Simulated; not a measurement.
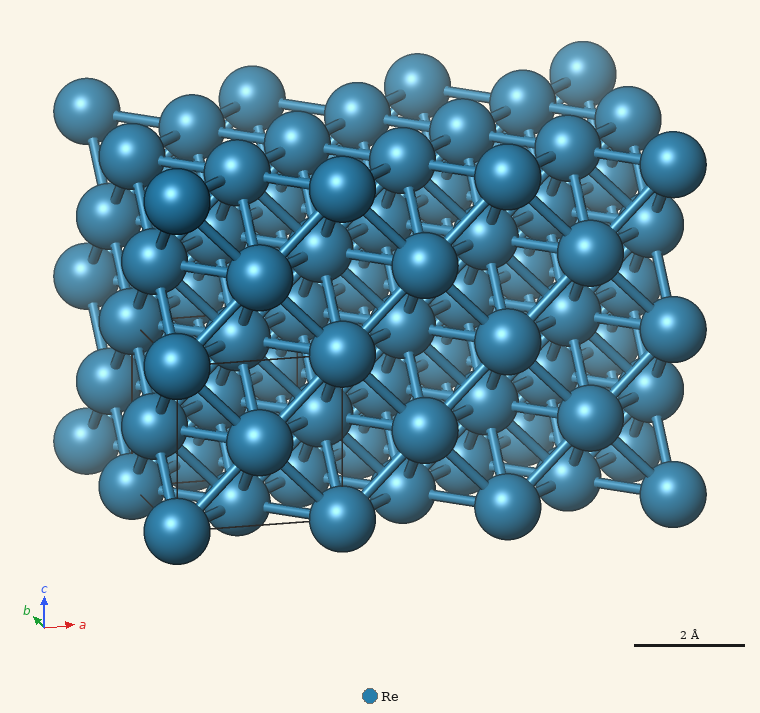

Fig. 1: The structure (ball-and-stick view of the cell 4 times as large as that of the calculation, set on its symmetry axes, repeated 3 × 2 × 2, seen slightly off an axis). An atom can appear more than once, as a periodic image.

# Run report: Re, single-point calculation

The run: single-point calculation of Re (Fm-3m, 1 atom in the cell). Method and program: DFT, PBEsol, all-electron LAPW, no spin polarisation.

The input
```yaml
crystal:
  lattice:
    - [0.0, 1.5600332814, 1.5600332814]
    - [1.5600332814, 0.0, 1.5600332814]
    - [1.5600332814, 1.5600332814, 0.0]
  atoms:
    - { symbol: Re, position: [0.0, 0.0, 0.0] }
kpoints:
  mp_grid: { grid: [17, 17, 17] }
scf:
  occupations: { method: fermi_dirac, width: 0.05 }
  mixing: { preconditioner: kerker_dos }
hamiltonian:
  xc: pbesol
  pseudopotentials: { kind: all_electron, lapw: { basis_error: 0.001 } }
output:
  forces: true
  stress: true
  eigenvalues: true
  populations: true
```

Hardware: 1 thread of Arm Neoverse V1, 24 GiB of memory available, shared host.

Run as:
```bash
dft run input.yaml --threads 1 --pin off --max-ram 2048MiB --backend cpu --events-out ev --progress --plain --runs-dir out
```

Log
```
Re: projections on atomic orbitals take those of the free atom 1s2 2s2 2p6 3s2 3p6 3d10 4s2 4p6 4d10 4f14 5s2 5p6 5d5 6s2, of charge +0.00 (hamiltonian.pseudopotentials.projection_atoms)
LAPW: plane waves up to 11.411 Å⁻¹, error target 1.0e-3 eV per atom; small_component_spin mean_spin; Re in spheres of 1.103 Å, 47 of its electrons in bands, Dirac shells [] (how accurate: hamiltonian.pseudopotentials.lapw.basis_error, Limitations)
Engine: dft, aarch64-unknown-linux-gnu
Pseudopotentials: kind: all_electron
Pseudopotential: Re, LAPW, valence charge 47, lapw/all_electron/scalar/gaussian/Re, Koelling and Harmon's equation, gaussian nucleus
Functional definition: PBEsol
  exchange = pbesol_x
  correlation = pbesol_c
Crystal: 1 atoms, lattice volume = 7.593 Å³
Basis set: ecut = 496.10694956496 eV, 181 PW (Γ), exchange–correlation at level 2
Bands: 29, of which v1, the nominal top of the filled ones, is band 24 counted from 1 (23 counted from 0)
Symmetry: 48 space group operations
Space group: Fm-3m (ITA 225), of the structure as read, at distance tolerance 2.0e-5 Å
k-points: 165 of 4913
Non-local potential: Re, projectors of the file, none
Initial density: superposition of atomic densities (chi_scale 0.1, normalization cell)
Initial wavefunctions: plane waves of lowest kinetic energy (no species holds an atomic orbital)
Functional: x = pbesol(κ = 0.804, μ = 0.12345679012345678), c = pbesol(β = 0.046)
iter 1 solved again at ethr=5.34e-5 eV; its pass at ethr=1.00e-1 eV (dr2=2.51e-2 eV) is discarded
SCF iter   1: F=—  HF=-454009.921246 eV  |F-HF|=—  |Δ(HF+E_count)|=         —  Δρ=2.82e-2  dr2=2.53e-2  ethr=5.34e-5  ⟨swp⟩=3.0  Hψ=31225  notcnv=0
SCF iter   2: F=—  HF=-454009.835458 eV  |F-HF|=—  |Δ(HF+E_count)|=   8.58e-2  Δρ=1.87e-2  dr2=1.40e-2  ethr=5.34e-5  ⟨swp⟩=2.0  Hψ=14482  notcnv=0
SCF iter   3: F=—  HF=-454009.824085 eV  |F-HF|=—  |Δ(HF+E_count)|=   1.14e-2  Δρ=1.44e-2  dr2=8.43e-3  ethr=2.98e-5  ⟨swp⟩=2.0  Hψ=13797  notcnv=0
SCF iter   4: F=—  HF=-454009.820685 eV  |F-HF|=—  |Δ(HF+E_count)|=   3.40e-3  Δρ=6.10e-3  dr2=1.64e-3  ethr=1.79e-5  ⟨swp⟩=2.0  Hψ=13864  notcnv=0
iter 5 solved again at ethr=8.07e-8 eV; its pass at ethr=3.49e-6 eV (dr2=3.79e-5 eV) is discarded
SCF iter   5: F=—  HF=-454009.820017 eV  |F-HF|=—  |Δ(HF+E_count)|=   6.68e-4  Δρ=9.31e-4  dr2=3.80e-5  ethr=8.07e-8  ⟨swp⟩=2.0  Hψ=23481  notcnv=0
SCF iter   6: F=—  HF=-454009.820001 eV  |F-HF|=—  |Δ(HF+E_count)|=   1.53e-5  Δρ=1.56e-4  dr2=6.95e-7  ethr=8.07e-8  ⟨swp⟩=2.0  Hψ=13799  notcnv=0
SCF iter   7: F=-454009.820002 eV  HF=-454009.820002 eV  |F-HF|=4.83e-9  |Δ(HF+E_count)|=   9.29e-8  Δρ=3.78e-5  dr2=7.02e-8  ethr=1.48e-9  ⟨swp⟩=2.0  Hψ=13798  notcnv=0
SCF 1 converged in 7 iterations: F = -454009.820002 eV  dr2 = 7.02e-8
SCF converged after 7 iterations
Free energy (F): -454009.820002 eV
Harris-Foulkes:  -454009.820002 eV  (|F-HF|=4.83e-9)
Internal energy: -454009.814169 eV  (E = F + TS)
E sigma→0 (E₀):  -454009.817085 eV
Entropy (-TS):   -0.005832 eV (-5.832 meV/atom)
Fermi energy:    62.706411 eV
--- Per-component energies (eV) ---
  E_band       = -4366.077860
  E_kinetic    = 510274.244177
  E_xc         = -8935.179389
  E_electrostatic = -955348.878958  (all electrons and nuclei)
  E_smearing   = -0.005832  (= −TS)
  E_closure    = 0.000000  (closes the sum)
  E_atoms      = -454009.685425  (free atoms, spherical and without spin; not in F)
  Σ components = -454009.820002   (vs F -454009.820002, Δ=0.00e0)
  Basis errors (estimates in eV, not in F): energy 2.0e-4 per atom: plane waves 1.9e-4 (9.4e-5 summed), levels above the bands 9.1e-187, relativity 3.2e-8, radial functions 1.4e-5, core shells 4.4e-12; eigenvalues (radial functions only) 8.0e-6; not estimated: angular momenta, meshes, grids; target (lapw.basis_error) 1.0e-3; muffin-tin radii Re 1.103 Å
--- Forces (eV/Å), atoms counted from 1 ---
  atom   1  Re    -0.00000000     0.00000000     0.00000000
  max |Σ_I F_I| component: 8.94e-30 eV/Å
--- Stress (GPa, compression-positive) ---
      970.816835      -0.000000      -0.000000
       -0.000000     970.816835      -0.000000
       -0.000000      -0.000000     970.816835
  P = ⅓ Tr σ = 970.8168 GPa (9708.168 kbar)
--- Band table (eV; the first three rows and the last of 165) ---
  k-point 0: bands = ["-530.4849", "-377.8913", "-377.8913", "-377.8913", "-186.5326", "-186.5326", "-186.5240", "-186.5240", "-186.5240", "-19.8116", "22.5936", "22.5936", "22.5936", "25.4555", "25.6237", "25.6237", "25.6237", "25.8865", "25.8865", "25.8865", "49.4049", "57.1313", "57.1313", "57.1313", "65.0378", "65.0378", "73.9734", "83.8882", "83.8882"]
  k-point 1: bands = ["-530.4849", "-377.8913", "-377.8913", "-377.8913", "-186.5326", "-186.5326", "-186.5240", "-186.5240", "-186.5240", "-19.7607", "22.2334", "22.5561", "22.5561", "25.4631", "25.6183", "25.6273", "25.6273", "25.8763", "25.8763", "25.8869", "49.8194", "56.8942", "57.3130", "57.3130", "64.7894", "64.7894", "74.6723", "82.7436", "84.5664"]
  k-point 2: bands = ["-530.4849", "-377.8913", "-377.8913", "-377.8913", "-186.5326", "-186.5326", "-186.5240", "-186.5239", "-186.5239", "-19.6130", "21.2492", "22.4482", "22.4482", "25.4840", "25.6086", "25.6374", "25.6374", "25.8500", "25.8500", "25.8881", "50.8171", "56.4929", "57.7738", "57.7738", "64.2533", "64.2533", "76.4078", "80.9571", "86.4599"]
  k-point 164: bands = ["-530.4849", "-377.8913", "-377.8913", "-377.8913", "-186.5326", "-186.5323", "-186.5236", "-186.5235", "-186.5229", "-17.5851", "16.6480", "17.1405", "19.2428", "25.6177", "25.6412", "25.6701", "25.7400", "25.7485", "25.7647", "25.7920", "51.7597", "55.8188", "57.4115", "62.2949", "73.4518", "82.0667", "83.7648", "85.7207", "90.3650"]
--- Löwdin populations: 1 site ---
  site symbol       q [e]
     0     Re     74.9280
  spilling = 0.000960 (of n_electrons = 75.000000)
```

File populations.tsv
```
# site	symbol	l	j	q
# orbitals = lowdin
# n_electrons = 75.000000
# spilling = 0.000960
# projection_atom_Re: 1s2 2s2 2p6 3s2 3p6 3d10 4s2 4p6 4d10 4f14 5s2 5p6 5d5 6s2
0	Re	0_1S	-	1.999998
0	Re	0_2S	-	1.999929
0	Re	0_3S	-	1.999119
0	Re	0_4S	-	1.991096
0	Re	0_5S	-	1.884660
0	Re	0_6S	-	0.636435
0	Re	1_2P	-	6.000000
0	Re	1_3P	-	5.999990
0	Re	1_4P	-	5.999494
0	Re	1_5P	-	5.932519
0	Re	2_3D	-	9.999999
0	Re	2_4D	-	9.999699
0	Re	2_5D	-	6.488631
0	Re	3_4F	-	13.996450
```

Key numbers

```json
{"quantity": "outcome", "value": "converged"}
{"quantity": "space group (tolerance 0.01 Å)", "value": "Fm-3m (225)"}
{"quantity": "electrons in bands (core shells apart)", "value": "47"}
{"quantity": "free energy", "value": "−454009.8200 eV"}
{"quantity": "Fermi energy", "value": "62.706 eV"}
{"quantity": "pressure", "value": "970.82 GPa"}
{"quantity": "largest force (length of the vector)", "value": "under 0.001 eV/Å"}
{"quantity": "wall time", "value": "28 s"}
{"quantity": "peak memory", "value": "0.45 GiB"}
```

Notes

Settings chosen away from the usual ones: scf.mixing.preconditioner = "kerker_dos". Spin–orbit coupling is left out, which matters for Re. The cell is under a pressure of 971 GPa at this level, so it is not at its equilibrium volume.
